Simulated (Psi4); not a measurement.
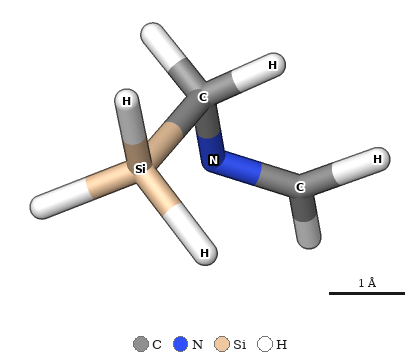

*The structure as given in the input (stick view, seen at a tilt).*

Bond lengths as drawn: C–H 1.09 to 1.26 Å, C–N 1.26 to 1.44 Å, C–Si 1.89 Å and H–Si 1.48 to 1.49 Å.

**Single-point calculation of C$_{2}$H$_{7}$NSi**

- system: C$_{2}$H$_{7}$NSi
- method: PBE/def2-SVP, RKS, dispersion D3(BJ) (Psi4 1.11)

## Input file (calc.py)
```python
import psi4
from rdkit import Chem

psi4.set_memory(1600000000)
psi4.set_num_threads(1)
psi4.core.set_output_file('c2h7nsi.out', False)

rd = Chem.SDMolSupplier('c2h7nsi.sdf', removeHs=False, sanitize=False)[0]
xyz = rd.GetConformer().GetPositions()
atoms = '\n'.join(f'{a.GetSymbol()} {x:.4f} {y:.4f} {z:.4f}' for a, (x, y, z) in zip(rd.GetAtoms(), xyz))
m = psi4.geometry('0 1\n' + atoms + '\nsymmetry c1')

psi4.set_options(dict(basis='def2-SVP'))

E, wfn = psi4.energy('PBE-D3BJ2B', molecule=m, return_wfn=True)
print(f'total energy {E:.8f} hartree = {E * 27.211386:.5f} eV')
```

## File c2h7nsi.sdf
```

     RDKit          3D

 11 10  0  0  0  0  0  0  0  0999 V2000
   -0.7604    1.8408    0.2555 C   0  0  0  0  0  0  0  0  0  0  0  0
   -1.1196    0.6846   -0.0904 N   0  0  0  0  0  0  0  0  0  0  0  0
   -0.4200   -0.4455    0.4542 C   0  0  0  0  0  0  0  0  0  0  0  0
    0.5853   -1.2859   -0.9111 Si  0  0  0  0  0  4  0  0  0  0  0  0
   -1.2669    2.7050   -0.1716 H   0  0  0  0  0  0  0  0  0  0  0  0
    0.1669    2.0590    1.0866 H   0  0  0  0  0  0  0  0  0  0  0  0
   -1.1509   -1.1799    0.8095 H   0  0  0  0  0  0  0  0  0  0  0  0
    0.2442   -0.1902    1.2961 H   0  0  0  0  0  0  0  0  0  0  0  0
    1.6086   -0.3398   -1.4283 H   0  0  0  0  0  0  0  0  0  0  0  0
   -0.3008   -1.7115   -2.0229 H   0  0  0  0  0  0  0  0  0  0  0  0
    1.2689   -2.4786   -0.3408 H   0  0  0  0  0  0  0  0  0  0  0  0
  2  1  2  0
  3  2  1  0
  4  3  1  0
  5  1  1  0
  6  1  1  0
  7  3  1  0
  8  3  1  0
  9  4  1  0
 10  4  1  0
 11  4  1  0
M  END
$$$$
```

Launch command:
```bash
python calc.py
```

## What the program printed
```
=> Loading Basis Set <=

    Name: DEF2-SVP
    Role: ORBITAL
    Keyword: BASIS

   => PBE-D3(BJ): Empirical Dispersion <=

        s6 =       1.000000
        s8 =       0.787500
        a1 =       0.428900
        a2 =       4.440700

         ---------------------------------------------------------
                                   SCF
                              RKS Reference
                        1 Threads,   1525 MiB Core
         ---------------------------------------------------------

  ==> Geometry <==

    Molecular point group: c1
    Full point group: C1

    Geometry (in Angstrom), charge = 0, multiplicity = 1:

       Center              X                  Y                   Z               Mass
    ------------   -----------------  -----------------  -----------------  -----------------
         C           -0.583863738318     1.988542147369     0.515878589329    12.000000000000
         N           -0.943063738318     0.832342147369     0.169978589329    14.003074004430
         C           -0.243463738318    -0.297757852631     0.714578589329    12.000000000000
         SI           0.761836261682    -1.138157852631    -0.650721410671    27.976926534650
         H           -1.090363738318     2.852742147369     0.088778589329     1.007825032230
         H            0.343436261682     2.206742147369     1.346978589329     1.007825032230
         H           -0.974363738318    -1.032157852631     1.069878589329     1.007825032230
         H            0.420736261682    -0.042457852631     1.556478589329     1.007825032230
         H            1.785136261682    -0.192057852631    -1.167921410671     1.007825032230
         H           -0.124263738318    -1.563757852631    -1.762521410671     1.007825032230
         H            1.445436261682    -2.330857852631    -0.080421410671     1.007825032230

  Running in c1 symmetry.

  Rotational constants: A =      0.56552  B =      0.09876  C =      0.09454 [cm^-1]
  Rotational constants: A =  16953.87879  B =   2960.62155  C =   2834.10512 [MHz]
  Nuclear repulsion =  155.873781608753774

  Charge       = 0
  Multiplicity = 1
  Electrons    = 40
  Nalpha       = 20
  Nbeta        = 20

  ==> Algorithm <==

  SCF Algorithm Type is DF.
  DIIS enabled.
  MOM disabled.
  Fractional occupation disabled.
  Guess Type is SAD.
  Energy threshold   = 1.00e-06
  Density threshold  = 1.00e-06
  Integral threshold = 1.00e-12

  ==> Primary Basis <==

  Basis Set: DEF2-SVP
    Blend: DEF2-SVP
    Number of shells: 47
    Number of basis functions: 95
    Number of Cartesian functions: 99
    Spherical Harmonics?: true
    Max angular momentum: 2

  ==> DFT Potential <==

   => LibXC <=

    Version 7.1.2

   => Composite Functional: PBE-D3BJ2B <=

    PBE GGA Exchange-Correlation Functional

    Deriv               =              1
    GGA                 =           TRUE
    Meta                =          FALSE

    Exchange Hybrid     =          FALSE
    MP2 Hybrid          =          FALSE

   => Exchange Functionals <=

    1.0000     XC_GGA_X_PBE

   => Correlation Functionals <=

    1.0000     XC_GGA_C_PBE

   => LibXC Density Thresholds  <==

    XC_GGA_C_PBE:  1.00E-12
    XC_GGA_X_PBE:  1.00E-15

   => Molecular Quadrature <=

    Radial Scheme          =       TREUTLER
    Pruning Scheme         =           NONE
    Nuclear Scheme         =       TREUTLER

    Blocking Scheme        =         OCTREE
    BS radius alpha        =              1
    Pruning alpha          =              1
    Radial Points          =             75
    Spherical Points       =            302
    Total Points           =         236917
    Total Blocks           =           1811
    Max Points             =            256
    Max Functions          =             94
    Weights Tolerance      =       1.00E-15

   => Loading Basis Set <=

    Name: (DEF2-SVP AUX)
    Role: JKFIT
    Keyword: DF_BASIS_SCF

  ==> Integral Setup <==

  DFHelper Memory: AOs need 0.035 GiB; user supplied 0.603 GiB.
  SCF_SUBTYPE=INCORE selected. In-core MEM_DF algorithm will be used.
  Using in-core AOs.

  ==> MemDFJK: Density-Fitted J/K Matrices <==

    J tasked:                   Yes
    K tasked:                    No
    wK tasked:                   No
    Memory [MiB]:               617
    Algorithm:                 Core
    Schwarz Cutoff:           1E-12
    Mask sparsity (%):       2.2825
    Fitting Condition:        1E-10

   => Auxiliary Basis Set <=

  Basis Set: (DEF2-SVP AUX)
    Blend: DEF2-UNIVERSAL-JKFIT
    Number of shells: 155
    Number of basis functions: 481
    Number of Cartesian functions: 566
    Spherical Harmonics?: true
    Max angular momentum: 4

  Cached 100.0% of DFT collocation blocks in 0.515 [GiB].

  Minimum eigenvalue in the overlap matrix is 6.3933913518E-03.
  Reciprocal condition number of the overlap matrix is 1.1459284814E-03.
    Using symmetric orthogonalization.

  ==> Pre-Iterations <==

  SCF Guess: Superposition of Atomic Densities via on-the-fly atomic UHF (no occupation information).

   -------------------------
    Irrep   Nso     Nmo
   -------------------------
     A         95      95
   -------------------------
    Total      95      95
   -------------------------

  ==> Iterations <==

                           Total Energy        Delta E     RMS |[F,P]|

   @DF-RKS iter SAD:  -423.59909995114856   -4.23599e+02   0.00000e+00
   @DF-RKS iter   1:  -423.74578994674414   -1.46690e-01   8.16296e-03 ADIIS/DIIS
   @DF-RKS iter   2:  -422.81847592723949    9.27314e-01   1.53935e-02 ADIIS/DIIS
   @DF-RKS iter   3:  -424.01493648639700   -1.19646e+00   4.37531e-03 ADIIS/DIIS
   @DF-RKS iter   4:  -424.08511911996220   -7.01826e-02   2.00136e-03 ADIIS/DIIS
   @DF-RKS iter   5:  -424.10191280546906   -1.67937e-02   3.20587e-04 ADIIS/DIIS
   @DF-RKS iter   6:  -424.10252600214147   -6.13197e-04   1.18236e-04 ADIIS/DIIS
   @DF-RKS iter   7:  -424.10259844216250   -7.24400e-05   3.24401e-05 DIIS
   @DF-RKS iter   8:  -424.10260299696614   -4.55480e-06   8.33690e-06 DIIS
   @DF-RKS iter   9:  -424.10260336013721   -3.63171e-07   1.24433e-06 DIIS
   @DF-RKS iter  10:  -424.10260336836757   -8.23036e-09   3.09306e-07 DIIS
  Energy and wave function converged.

  ==> Post-Iterations <==

   Electrons on quadrature grid:
      Ntotal   =   39.9999529161 ; deviation = -4.708e-05

    Orbital Energies [Eh]
    ---------------------

    Doubly Occupied:

       1A    -65.397348     2A    -14.002872     3A     -9.944074
       4A     -9.920597     5A     -5.054116     6A     -3.468427
       7A     -3.468140     8A     -3.467918     9A     -0.842333
      10A     -0.644765    11A     -0.515972    12A     -0.472518
      13A     -0.424494    14A     -0.417023    15A     -0.365370
      16A     -0.329012    17A     -0.304637    18A     -0.299107
      19A     -0.256029    20A     -0.216564

    Virtual:

      21A     -0.050639    22A      0.013640    23A      0.037505
      24A      0.040542    25A      0.041906    26A      0.081352
      27A      0.091348    28A      0.092801    29A      0.107098
      30A      0.153821    31A      0.227827    32A      0.261195
      33A      0.288043    34A      0.296437    35A      0.338424
      36A      0.357338    37A      0.405628    38A      0.410687
      39A      0.463240    40A      0.468641    41A      0.485368
      42A      0.492648    43A      0.515691    44A      0.541592
      45A      0.544574    46A      0.569113    47A      0.610567
      48A      0.612723    49A      0.629705    50A      0.639392
      51A      0.746608    52A      0.807882    53A      0.812441
      54A      0.834284    55A      0.865983    56A      0.894243
      57A      0.935937    58A      1.011989    59A      1.100847
      60A      1.138492    61A      1.247560    62A      1.311045
      63A      1.318153    64A      1.415552    65A      1.442245
      66A      1.470131    67A      1.505735    68A      1.591484
      69A      1.598889    70A      1.606249    71A      1.643200
      72A      1.659239    73A      1.724034    74A      1.740214
      75A      1.770852    76A      1.820412    77A      1.824906
      78A      1.865892    79A      1.936557    80A      1.986797
      81A      2.046959    82A      2.091933    83A      2.123453
      84A      2.132224    85A      2.235875    86A      2.322192
      87A      2.432422    88A      2.464639    89A      2.525833
      90A      2.665818    91A      2.696466    92A      2.819422
      93A      2.851238    94A      3.120756    95A      3.192137

    Final Occupation by Irrep:
              A
    DOCC [    20 ]
    NA   [    20 ]
    NB   [    20 ]

  @DF-RKS Final Energy:  -424.10260336836757

   => Energetics <=

    Nuclear Repulsion Energy =            155.8737816087537738
    One-Electron Energy =                -891.2525519482860545
    Two-Electron Energy =                 352.1132392177461270
    DFT Exchange-Correlation Energy =     -40.8291781061072498
    Empirical Dispersion Energy =          -0.0078941404742194
    VV10 Nonlocal Energy =                  0.0000000000000000
    Total Energy =                       -424.1026033683675678

Computation Completed

Properties will be evaluated at   0.000000,   0.000000,   0.000000 [a0]

Properties computed using the SCF density matrix

 Multipole Moments:

 ------------------------------------------------------------------------------------
     Multipole            Electronic (a.u.)      Nuclear  (a.u.)        Total (a.u.)
 ------------------------------------------------------------------------------------

 L = 1.  Multiply by 2.5417464519 to convert [e a0] to [Debye]
 Dipole X            :         -1.5058389            1.7121872            0.2063483
 Dipole Y            :          0.2021604           -0.1226699            0.0794905
 Dipole Z            :         -0.5998058            0.9708347            0.3710288
 Magnitude           :                                                    0.4319268

 ------------------------------------------------------------------------------------

	total time  =          8 seconds =       0.13 minutes
```

## Standard output
```
total energy -424.10260337 hartree = -11540.41964 eV
```

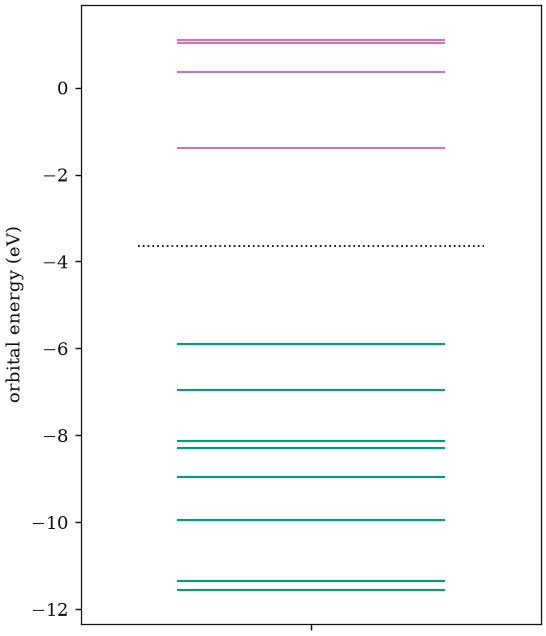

*Orbital energies near the frontier; the dotted line parts filled from empty levels, and levels within 0.02 eV of each other stand side by side.*

Highest filled −5.89 eV, lowest empty −1.38 eV, 4.51 eV apart.

## Summary

```csv
quantity,value
outcome,converged
total energy,−424.102603 hartree
dispersion energy,−0.007894 hartree
basis functions,95
HOMO,−5.89 eV
LUMO,−1.38 eV
dipole moment,1.10 D
hardware,"1 thread of Intel Xeon @ 2.90GHz (Ice Lake), 32 GiB of memory available, shared host"
wall time,10 s
peak memory,0.82 GiB
```
